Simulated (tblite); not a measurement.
**Geometry relaxation, with input and output: C₇H₁₁BO₂**

C₇H₁₁BO₂, SMILES CCB(OC)c1ccco1, computed with GFN2-xTB geometry optimisation, gas phase (tblite 0.8.0).

It belongs to a series of runs on one base structure; here: H on B replaced by 2-furyl.

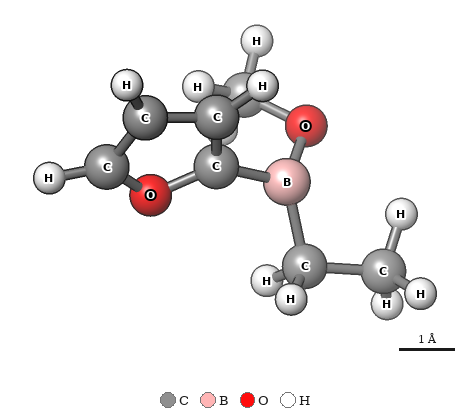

The input geometry (ball-and-stick view, seen at a tilt). Bond lengths as drawn: B–C 1.56 to 1.60 Å, B–O 1.47 Å, C–C 1.38 to 1.49 Å, C–H 1.07 to 1.12 Å and C–O 1.32 to 1.39 Å.

Input file
```
{"job": {"kind": "relax", "xc": "GFN2-xTB", "basis": "xTB"}, "charge": 0, "multiplicity": 1}
C     -2.970600    -0.885100     0.057800
C     -1.618400    -0.886600     0.688900
B     -0.632600    -0.076200    -0.279900
O     -1.015400     1.267100    -0.746300
C     -0.201200     2.249500    -0.197500
C      0.889600    -0.314700    -0.060300
C      1.749100    -0.543100    -1.123400
C      3.002700    -0.706100    -0.550200
C      2.830800    -0.572600     0.809100
O      1.552600    -0.333800     1.077900
H     -3.273200    -1.843900    -0.410500
H     -2.954900    -0.088100    -0.731400
H     -3.708500    -0.568700     0.821000
H     -1.596800    -0.295100     1.645600
H     -1.212500    -1.905300     0.850400
H     -0.231900     3.180500    -0.799600
H     -0.516800     2.530300     0.825400
H      0.862600     1.947900    -0.107800
H      1.482100    -0.584700    -2.162400
H      3.905600    -0.908800    -1.113700
H      3.648800    -0.645500     1.506700
```

The first line tells a small driver script what to run in tblite; the rest is the geometry in Å.

Run on 1 CPU thread, shared host.

Command:
```bash
OMP_NUM_THREADS=1 python <driver script> task.json out
```

Log
```
step      E/eV     max force
  0    -814.30146    2.784
  1    -814.67028    1.860
  2    -814.82015    1.189
  3    -814.91891    1.065
  4    -815.00230    0.454
  5    -815.03074    0.399
  6    -815.07763    0.526
  7    -815.12417    0.586
  8    -815.16630    0.593
  9    -815.20946    0.541
 10    -815.25427    0.493
 11    -815.29822    0.469
 12    -815.33762    0.403
 13    -815.37216    0.436
 14    -815.40203    0.385
 15    -815.42526    0.344
 16    -815.44142    0.249
 17    -815.45301    0.261
 18    -815.46224    0.253
 19    -815.47123    0.245
 20    -815.48180    0.286
 21    -815.49602    0.330
 22    -815.51278    0.287
 23    -815.52754    0.324
 24    -815.53568    0.384
 25    -815.54744    0.274
 26    -815.55710    0.212
 27    -815.56925    0.172
 28    -815.57429    0.146
 29    -815.58033    0.169
 30    -815.58482    0.165
 31    -815.58942    0.148
 32    -815.59288    0.173
 33    -815.59596    0.151
 34    -815.59869    0.113
 35    -815.60127    0.122
 36    -815.60386    0.127
 37    -815.60650    0.139
 38    -815.60899    0.137
 39    -815.61139    0.110
 40    -815.61376    0.097
 41    -815.61616    0.104
 42    -815.61859    0.105
 43    -815.62080    0.133
 44    -815.62262    0.102
 45    -815.62420    0.104
 46    -815.62583    0.095
 47    -815.62762    0.128
 48    -815.62958    0.160
 49    -815.63169    0.136
 50    -815.63373    0.097
 51    -815.63549    0.100
 52    -815.63710    0.096
 53    -815.63875    0.114
 54    -815.64053    0.099
 55    -815.64243    0.121
 56    -815.64462    0.130
 57    -815.64715    0.157
 58    -815.65053    0.198
 59    -815.65444    0.191
 60    -815.66026    0.175
 61    -815.66540    0.185
 62    -815.67361    0.193
 63    -815.67886    0.193
 64    -815.66432    0.711
 65    -815.68649    0.166
 66    -815.68957    0.151
 67    -815.70068    0.322
 68    -815.70615    0.135
 69    -815.71035    0.128
 70    -815.72358    0.162
 71    -815.72836    0.163
 72    -815.73310    0.131
 73    -815.73562    0.110
 74    -815.73788    0.136
 75    -815.74048    0.148
 76    -815.74264    0.136
 77    -815.74446    0.107
 78    -815.74587    0.104
 79    -815.74678    0.052
 80    -815.74741    0.054
 81    -815.74816    0.066
 82    -815.74937    0.076
 83    -815.75128    0.086
 84    -815.75343    0.106
 85    -815.75545    0.096
 86    -815.75703    0.089
 87    -815.75883    0.074
 88    -815.76032    0.076
 89    -815.76167    0.071
 90    -815.76238    0.064
 91    -815.76281    0.057
 92    -815.76337    0.068
 93    -815.76410    0.067
 94    -815.76471    0.071
 95    -815.76525    0.059
 96    -815.76580    0.052
 97    -815.76652    0.051
 98    -815.76733    0.057
 99    -815.76821    0.057
100    -815.76913    0.066
101    -815.77002    0.066
102    -815.77093    0.065
103    -815.77201    0.069
104    -815.77350    0.092
105    -815.77557    0.098
106    -815.77832    0.135
107    -815.78081    0.148
108    -815.78397    0.197
109    -815.78850    0.124
110    -815.79260    0.167
111    -815.79449    0.108
112    -815.79592    0.093
113    -815.79707    0.085
114    -815.79820    0.091
115    -815.79950    0.090
116    -815.80082    0.082
117    -815.80180    0.074
118    -815.80310    0.070
119    -815.80514    0.129
120    -815.80713    0.154
121    -815.80737    0.244
122    -815.81070    0.105
123    -815.81252    0.093
124    -815.81650    0.154
125    -815.81847    0.156
126    -815.82338    0.113
127    -815.82493    0.175
128    -815.82677    0.195
129    -815.82951    0.129
130    -815.83208    0.089
131    -815.83561    0.097
132    -815.83707    0.075
133    -815.83785    0.073
134    -815.83831    0.053
135    -815.83867    0.044
136    -815.83891    0.034
137    -815.83902    0.036
138    -815.83917    0.032
139    -815.83934    0.034
140    -815.83949    0.035
141    -815.83975    0.031
142    -815.83996    0.032
143    -815.84017    0.034
144    -815.84041    0.040
145    -815.84070    0.032
146    -815.84101    0.033
147    -815.84132    0.036
148    -815.84162    0.038
149    -815.84197    0.046
150    -815.84235    0.053
151    -815.84300    0.060
152    -815.84403    0.077
153    -815.84536    0.078
154    -815.84616    0.099
155    -815.84730    0.102
156    -815.84815    0.081
157    -815.84919    0.065
158    -815.84971    0.044
159    -815.85008    0.051
160    -815.85018    0.029
161    -815.85029    0.020
162    -815.85040    0.031
163    -815.85052    0.034
164    -815.85059    0.025
165    -815.85063    0.014
166    -815.85066    0.013
167    -815.85070    0.013
168    -815.85074    0.015
169    -815.85078    0.014
170    -815.85084    0.021
171    -815.85090    0.027
172    -815.85096    0.027
173    -815.85102    0.019
174    -815.85107    0.019
175    -815.85113    0.017
176    -815.85119    0.017
177    -815.85126    0.021
178    -815.85133    0.026
179    -815.85142    0.030
180    -815.85151    0.026
181    -815.85160    0.022
182    -815.85169    0.020
183    -815.85177    0.017
184    -815.85185    0.020
185    -815.85191    0.017
186    -815.85196    0.018
187    -815.85199    0.012
188    -815.85202    0.010
```

Trajectory as extended XYZ (Å, eV, eV/Å), 5 of the 189 frames kept, from step=0 to step=188
```
21
Properties=species:S:1:pos:R:3:forces:R:3 step=0 energy=-814.30146
C    -2.9706   -0.8851    0.0578   -1.7960   0.7160  -0.4340
C    -1.6184   -0.8866    0.6889    1.4470  -0.1250  -0.5210
B    -0.6326   -0.0762   -0.2799   -0.1090   2.4090   1.3910
O    -1.0154    1.2671   -0.7463    0.3740  -2.4160   0.8190
C    -0.2012    2.2495   -0.1975    0.8310   1.2570  -0.0280
C     0.8896   -0.3147   -0.0603   -0.5260  -0.0740  -2.1220
C     1.7491   -0.5431   -1.1234   -0.5320   0.1600   0.1270
C     3.0027   -0.7061   -0.5502    0.9230  -0.2720   0.0280
C     2.8308   -0.5726    0.8091    1.3280  -0.2800  -1.1940
O     1.5526   -0.3338    1.0779    0.2390  -0.1480   1.3800
H    -3.2732   -1.8439   -0.4105    0.2420   0.6410   0.4310
H    -2.9549   -0.0881   -0.7314   -0.4410  -0.7820   0.5900
H    -3.7085   -0.5687    0.8210   -0.0130  -0.4590  -0.6270
H    -1.5968   -0.2951    1.6456    0.0040  -0.7460  -0.7430
H    -1.2125   -1.9053    0.8504   -0.4320   0.5300   0.3450
H    -0.2319    3.1805   -0.7996   -0.1570  -0.5300   0.0280
H    -0.5168    2.5303    0.8254   -0.1650  -0.2550  -0.2660
H     0.8626    1.9479   -0.1078   -0.4350   0.1200  -0.1910
H     1.4821   -0.5847   -2.1624    0.0200   0.0270   0.1150
H     3.9056   -0.9088   -1.1137   -0.1570   0.0670   0.4390
H     3.6488   -0.6455    1.5067   -0.6470   0.1600   0.4330
21
Properties=species:S:1:pos:R:3:forces:R:3 step=47 energy=-815.62762
C    -3.0100   -0.8531    0.0094   -0.0140   0.0170   0.0200
C    -1.6276   -0.9910    0.6759    0.0220   0.0220  -0.0080
B    -0.5644    0.1262    0.2533   -0.0310   0.0450  -0.1160
O    -1.0189    1.3470   -0.0217    0.0140   0.0080   0.0230
C    -0.2102    2.4489   -0.3566    0.0140   0.0230  -0.0020
C     0.9731   -0.2348    0.1191   -0.0110  -0.0730   0.0380
C     1.7370   -0.4566   -0.9973   -0.0020   0.0350   0.0020
C     3.0393   -0.7867   -0.5525   -0.0030   0.0030   0.0280
C     2.9853   -0.7346    0.8048   -0.0100  -0.0520  -0.0100
O     1.7474   -0.4148    1.2166    0.0260   0.0140   0.0830
H    -3.1817   -1.6541   -0.7076    0.0600   0.0750   0.0010
H    -3.0852    0.0984   -0.5114   -0.0140  -0.0410   0.0200
H    -3.8090   -0.8921    0.7462    0.0110  -0.0310  -0.0070
H    -1.7547   -0.9216    1.7586    0.0320   0.0130   0.0210
H    -1.2236   -1.9878    0.4944   -0.0470  -0.0090   0.0030
H    -0.6010    2.9112   -1.2649   -0.0190  -0.0390  -0.0110
H    -0.2475    3.1817    0.4537   -0.0460  -0.0390   0.0090
H     0.8266    2.1425   -0.5145    0.0150   0.0430  -0.0280
H     1.4011   -0.3841   -2.0115    0.0060  -0.0290  -0.0460
H     3.8873   -1.0359   -1.1571    0.0050   0.0370  -0.0080
H     3.7277   -0.8918    1.5626   -0.0100  -0.0220  -0.0140
21
Properties=species:S:1:pos:R:3:forces:R:3 step=94 energy=-815.76471
C    -2.9703   -0.7996    0.1628    0.0260   0.0040   0.0320
C    -1.5743   -0.9295    0.7769    0.0160   0.0020  -0.0080
B    -0.5348    0.1637    0.2454   -0.0020  -0.0130   0.0120
O    -1.0303    1.3315   -0.1504   -0.0070  -0.0010  -0.0110
C    -0.3015    2.4336   -0.6264    0.0180   0.0080  -0.0170
C     0.9949   -0.2154    0.1513   -0.0130  -0.0210  -0.0250
C     1.8380   -0.2510   -0.9325    0.0150   0.0550   0.0060
C     3.0708   -0.7779   -0.4851    0.0050  -0.0080  -0.0100
C     2.9014   -1.0282    0.8406   -0.0220  -0.0250  -0.0010
O     1.6587   -0.7062    1.2286   -0.0040  -0.0140   0.0200
H    -2.9040   -0.7865   -0.9209   -0.0030  -0.0460  -0.0460
H    -3.4441    0.1247    0.4759    0.0130   0.0610   0.0340
H    -3.6024   -1.6318    0.4618   -0.0380  -0.0270   0.0210
H    -1.6587   -0.8526    1.8640    0.0020   0.0070  -0.0040
H    -1.1930   -1.9331    0.5806   -0.0020  -0.0250  -0.0100
H    -0.6925    2.7098   -1.6071   -0.0110   0.0040  -0.0270
H    -0.4474    3.2701    0.0602   -0.0210   0.0170   0.0110
H     0.7648    2.2146   -0.7080    0.0250  -0.0080   0.0140
H     1.5987    0.0463   -1.9345    0.0010   0.0210   0.0040
H     3.9524   -0.9443   -1.0697    0.0110   0.0000   0.0020
H     3.5649   -1.4213    1.5860   -0.0090   0.0110   0.0040
21
Properties=species:S:1:pos:R:3:forces:R:3 step=141 energy=-815.83975
C    -2.9897   -0.7251    0.4475    0.0070  -0.0060   0.0190
C    -1.5053   -0.9621    0.7220    0.0080  -0.0250   0.0120
B    -0.5191    0.1201    0.0820   -0.0070  -0.0010  -0.0150
O    -1.0709    1.2484   -0.3636    0.0120   0.0170  -0.0110
C    -0.4234    2.3745   -0.8960    0.0000  -0.0010  -0.0040
C     1.0082   -0.2368    0.0563   -0.0090  -0.0020   0.0230
C     2.0952    0.1846   -0.6778   -0.0040   0.0020  -0.0050
C     3.1997   -0.5994   -0.2824    0.0030  -0.0070  -0.0060
C     2.7229   -1.4482    0.6702    0.0040  -0.0010  -0.0130
O     1.4200   -1.2458    0.8747    0.0000   0.0110  -0.0060
H    -3.1934   -0.7858   -0.6183    0.0050   0.0030  -0.0080
H    -3.2804    0.2635    0.7900   -0.0120   0.0220   0.0030
H    -3.6033   -1.4647    0.9586   -0.0050  -0.0080  -0.0010
H    -1.3443   -0.9666    1.8040   -0.0050   0.0000  -0.0010
H    -1.2327   -1.9655    0.3875   -0.0170   0.0010  -0.0110
H    -0.4003    2.3058   -1.9875    0.0120  -0.0160   0.0240
H    -1.0033    3.2564   -0.6114    0.0140  -0.0190  -0.0140
H     0.5966    2.4726   -0.5194    0.0040   0.0070   0.0090
H     2.1113    0.9476   -1.4304   -0.0220  -0.0010   0.0020
H     4.2011   -0.5433   -0.6570    0.0160   0.0110   0.0050
H     3.2021   -2.2132    1.2505   -0.0020   0.0130  -0.0030
21
Properties=species:S:1:pos:R:3:forces:R:3 step=188 energy=-815.85202
C    -3.0047   -0.6564    0.5730    0.0030   0.0000   0.0030
C    -1.5191   -0.9921    0.6976    0.0010   0.0000  -0.0010
B    -0.5292    0.0855    0.0561   -0.0020  -0.0040  -0.0010
O    -1.0772    1.2082   -0.4150   -0.0010  -0.0060   0.0040
C    -0.4104    2.3006   -0.9923    0.0020  -0.0050  -0.0010
C     0.9985   -0.2597    0.0383   -0.0030   0.0020   0.0040
C     2.1118    0.2914   -0.5594   -0.0010   0.0030  -0.0070
C     3.2166   -0.5169   -0.2199   -0.0030   0.0040   0.0010
C     2.7136   -1.5098    0.5658    0.0010   0.0010  -0.0050
O     1.3968   -1.3690    0.7226   -0.0010   0.0010   0.0030
H    -3.2873   -0.5796   -0.4736   -0.0030   0.0020  -0.0020
H    -3.2175    0.2971    1.0488    0.0010  -0.0010   0.0000
H    -3.6183   -1.4237    1.0419   -0.0010   0.0010   0.0010
H    -1.2707   -1.1115    1.7556    0.0010  -0.0020  -0.0020
H    -1.3356   -1.9707    0.2471   -0.0060   0.0030   0.0010
H    -0.0107    2.0310   -1.9733    0.0020   0.0060   0.0000
H    -1.1394    3.1043   -1.1136    0.0020   0.0020   0.0020
H     0.4078    2.6465   -0.3554   -0.0030  -0.0030  -0.0090
H     2.1462    1.1634   -1.1809    0.0030  -0.0040   0.0080
H     4.2363   -0.3794   -0.5170    0.0050   0.0010   0.0010
H     3.1837   -2.3421    1.0528    0.0030  -0.0010   0.0010
```

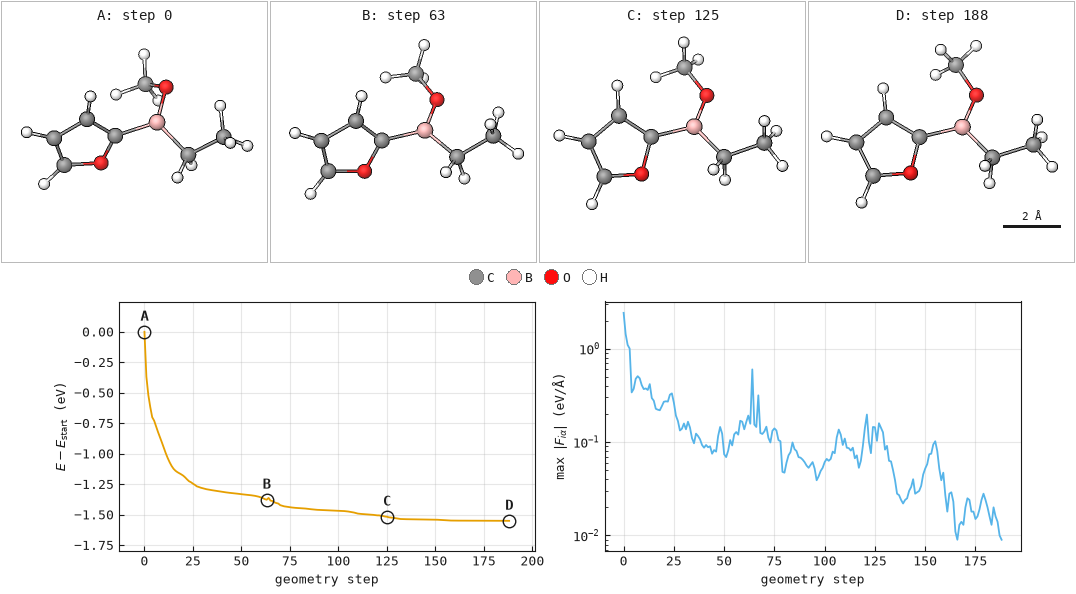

Frames of the relaxation (ball-and-stick view, seen at a tilt) above the curves, on which the letters mark them (steps are counted from 0).

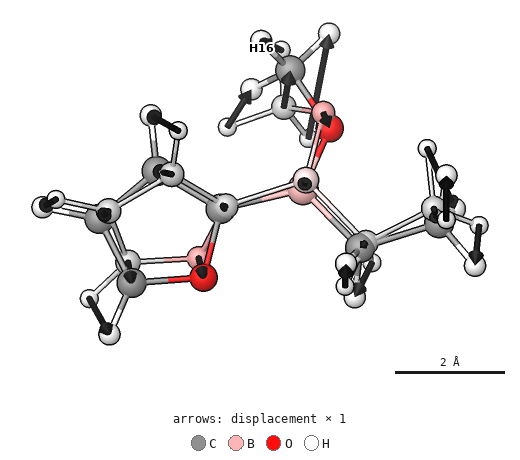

Start (faint) and end (solid) with the displacements as black arrows, at true length (ball-and-stick view, seen at a tilt). The two geometries are laid on each other by the best rigid fit. The atom that moves furthest after the best rigid fit is H17 (2.15 Å). Largest moves by element: H 2.15 Å, C 1.09 Å, O 1.08 Å, B 0.38 Å. Distances before and after: B3–O4 1.473 → 1.335 Å, C6–O10 1.317 → 1.363 Å, C1–C2 1.492 → 1.528 Å, C1–H12 1.122 → 1.087 Å. Among the angles that change: B3–O4–C5 111.6° → 127.2°, B3–C6–C7 121.6° → 134.8°, B3–C6–O10 128.1° → 117.3°. After 188 geometry steps the energy has fallen by 1.551 eV. The largest force component goes from 2.4 to 0.009 eV/Å. (Atoms are counted from 1 in the order of the input.)

Summary

```json
{"quantity": "outcome", "value": "converged"}
{"quantity": "total energy", "value": "−815.8520 eV"}
{"quantity": "wall time", "value": "2.5 s"}
{"quantity": "peak memory", "value": "0.18 GiB"}
```

Hardware used: one thread of Arm Neoverse N1. The machine was shared with other jobs.
